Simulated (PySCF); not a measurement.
**CH$_{13}$Cl$_{2}$FSi$_{6}$: NMR shielding calculation**

- system: CH$_{13}$Cl$_{2}$FSi$_{6}$
- method: GIAO PBE0/6-31G* NMR shielding, non-relativistic, gas phase (PySCF 2.14.0)

The geometry comes from this level: GFN2-xTB. Figures and captions count atoms from 1; the log counts them from 0 in places.

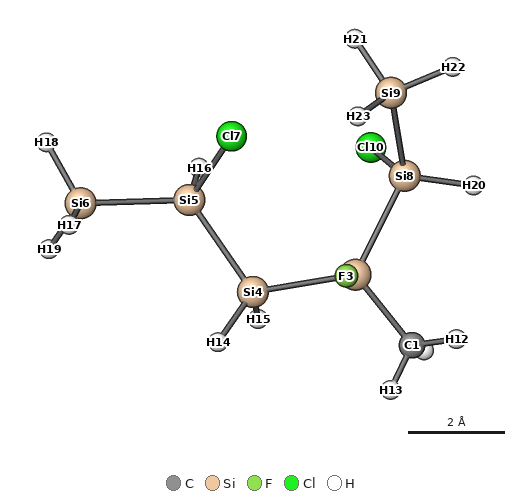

**Figure 1.** The structure (ball-and-stick view, seen at a tilt; atoms are numbered from 1 in the order of the input). Bond lengths as drawn: Cl–Si 2.07 to 2.08 Å, C–H 1.09 Å, C–Si 1.91 Å, F–Si 1.64 Å, H–Si 1.46 to 1.48 Å and Si–Si 2.33 to 2.34 Å.

## Input file
```
{"job": {"xc": "PBE0", "basis": "6-31G*", "kind": "nmr", "pop": false}, "charge": 0, "multiplicity": 1}
C     -1.736239    -2.456239    -1.924643
Si    -0.904922    -0.953004    -1.088508
F     -0.429857    -0.056776    -2.377781
Si     1.072834    -1.510600     0.037339
Si     1.873276     0.176253     1.441120
Si     4.148098     0.629159     1.625759
Cl     0.950431     1.919314     0.784274
Si    -2.439924     0.454061    -0.030601
Si    -2.306029     2.760566    -0.318701
Cl    -2.231431     0.001333     1.976476
H     -2.135918    -3.147999    -1.190036
H     -2.556694    -2.143088    -2.565296
H     -1.029430    -3.002271    -2.543402
H      2.149151    -1.901037    -0.893357
H      0.864143    -2.736314     0.828051
H      1.292807     0.004954     2.783244
H      4.726208     1.034425     0.341468
H      4.504242     1.680066     2.585046
H      4.850233    -0.585980     2.049553
H     -3.814781    -0.014001    -0.303149
H     -1.946929     3.473821     0.908587
H     -3.586752     3.321913    -0.767035
H     -1.317269     3.078430    -1.348329
```

The first line tells a small driver script what to run in PySCF; the rest is the geometry in Å.

Hardware: 1 CPU thread, shared host.

Run as:
```bash
OMP_NUM_THREADS=1 python <driver script> task.json out
```

## What the program printed
```
coarse grid: 23224 points
cycle   1  E = -2801.9667869732  dE =  3.706e-01  |g| = 6.833e-01  |ddm| = 4.213e+00
cycle   2  E = -2801.8604506747  dE =  1.063e-01  |g| = 1.031e+00  |ddm| = 2.162e+00
cycle   3  E = -2802.0711435689  dE = -2.107e-01  |g| = 1.009e-01  |ddm| = 1.415e+00
cycle   4  E = -2802.0731422159  dE = -1.999e-03  |g| = 3.486e-02  |ddm| = 1.658e-01
cycle   5  E = -2802.0734608201  dE = -3.186e-04  |g| = 6.208e-03  |ddm| = 4.804e-02
cycle   6  E = -2802.0734738834  dE = -1.306e-05  |g| = 1.132e-03  |ddm| = 1.195e-02
cycle   7  E = -2802.0734743061  dE = -4.227e-07  |g| = 3.038e-04  |ddm| = 2.460e-03
final grid: 187696 points
cycle   8  E = -2801.9528668136  dE = -1.361e-05  |g| = 4.916e-03  |ddm| = 1.930e-02
cycle   9  E = -2801.9528640956  dE =  2.718e-06  |g| = 5.921e-03  |ddm| = 1.076e-02
cycle  10  E = -2801.9528734416  dE = -9.346e-06  |g| = 4.268e-04  |ddm| = 6.020e-03
cycle  11  E = -2801.9528734839  dE = -4.226e-08  |g| = 1.094e-04  |ddm| = 7.077e-04
cycle  12  E = -2801.9528734856  dE = -1.684e-09  |g| = 4.396e-05  |ddm| = 1.635e-04
cycle  13  E = -2801.9528734861  dE = -5.166e-10  |g| = 6.476e-06  |ddm| = 6.979e-05
```

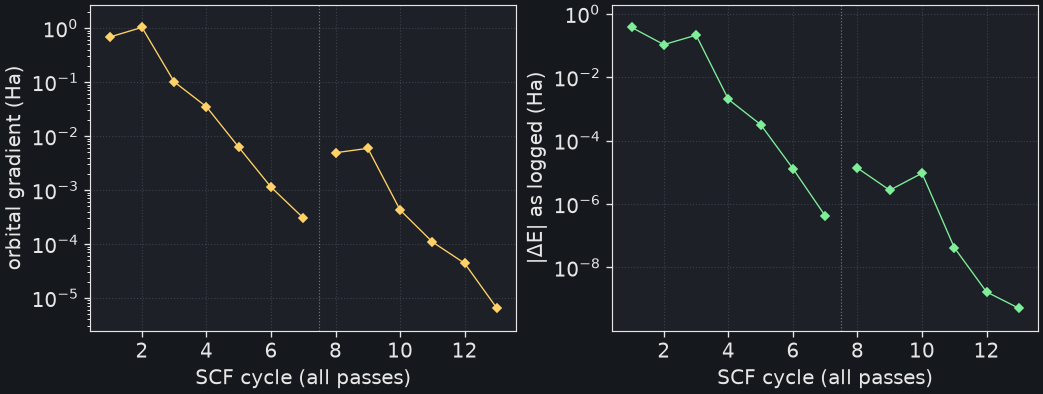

**Figure 2.** Convergence of the self-consistent field: orbital gradient and size of the energy change against the SCF cycle. The dotted line marks the change from a coarse to the final integration grid. The first 7 cycles use a coarse grid, the final grid takes over at cycle 8, and the field converges after 13 cycles in all.

```
converged SCF energy = -2801.9528734861

GIAO shielding tensors (ppm)
atom      isotropic    diamagn.    paramagn.     s11        s22        s33       span
  0 C      189.591     250.517     -60.926    173.885    194.660    200.226     26.341
  1 Si     344.093     877.855    -533.762    292.444    330.649    409.185    116.741
  2 F      394.857     471.395     -76.538    351.551    401.581    431.440     79.890
  3 Si     490.820     884.844    -394.024    459.889    491.780    520.792     60.904
  4 Si     406.514     881.954    -475.440    345.418    390.520    483.604    138.186
  5 Si     488.216     880.890    -392.675    471.593    487.505    505.549     33.956
  6 Cl    1046.564    1152.826    -106.262    966.816   1082.904   1089.972    123.156
  7 Si     410.411     880.943    -470.532    352.499    405.873    472.861    120.362
  8 Si     485.275     881.937    -396.661    460.799    496.137    498.891     38.092
  9 Cl    1081.407    1151.272     -69.866   1006.105   1097.731   1140.384    134.279
 10 H       32.169      29.746       2.424     28.315     30.000     38.193      9.879
 11 H       31.556      28.834       2.721     26.951     29.606     38.110     11.159
 12 H       31.482      29.225       2.257     26.750     29.804     37.891     11.141
 13 H       28.435      32.067      -3.632     24.239     27.202     33.862      9.624
 14 H       28.733      31.873      -3.140     25.238     26.814     34.147      8.909
 15 H       26.434      31.212      -4.779     23.045     25.760     30.497      7.452
 16 H       28.489      29.595      -1.107     24.910     27.154     33.401      8.491
 17 H       28.434      28.332       0.102     24.726     26.443     34.133      9.407
 18 H       28.806      28.510       0.296     25.020     26.757     34.639      9.619
 19 H       26.726      29.917      -3.191     23.752     24.528     31.899      8.147
 20 H       28.351      30.609      -2.258     24.455     28.279     32.318      7.863
 21 H       28.513      28.850      -0.337     24.668     25.850     35.021     10.353
 22 H       28.356      31.156      -2.800     24.715     28.256     32.098      7.383
```

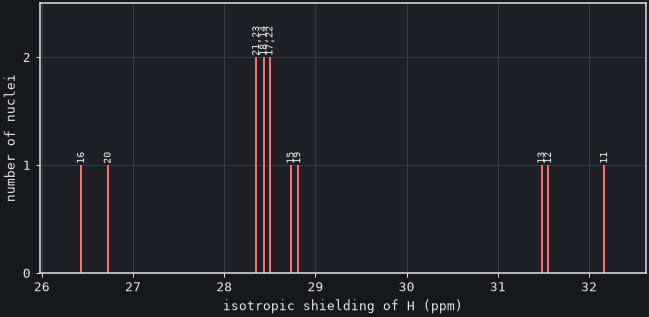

**Figure 3.** Isotropic shieldings of the hydrogen nuclei in this fixed geometry, labelled by atom number; shielding grows to the right, so chemical shift grows to the left. The least shielded is H16 (26.4 ppm), the most shielded H11 (32.2 ppm).

## Results in brief

| quantity | value |
| --- | --- |
| outcome | converged |
| total energy | −2801.952873 hartree |
| HOMO | −7.67 eV |
| LUMO | −1.50 eV |
| dipole moment | 2.27 D |
| isotropic shielding, C | 189.6 ppm |
| isotropic shielding, Si | 344.1 to 490.8 ppm |
| isotropic shielding, F | 394.9 ppm |
| isotropic shielding, Cl | 1046.6 to 1081.4 ppm |
| isotropic shielding, H | 26.4 to 32.2 ppm |
| wall time | 77 s |
| peak memory | 1 GiB |

Hardware used: one thread of Intel Xeon Platinum 8259CL. The machine was shared with other jobs.
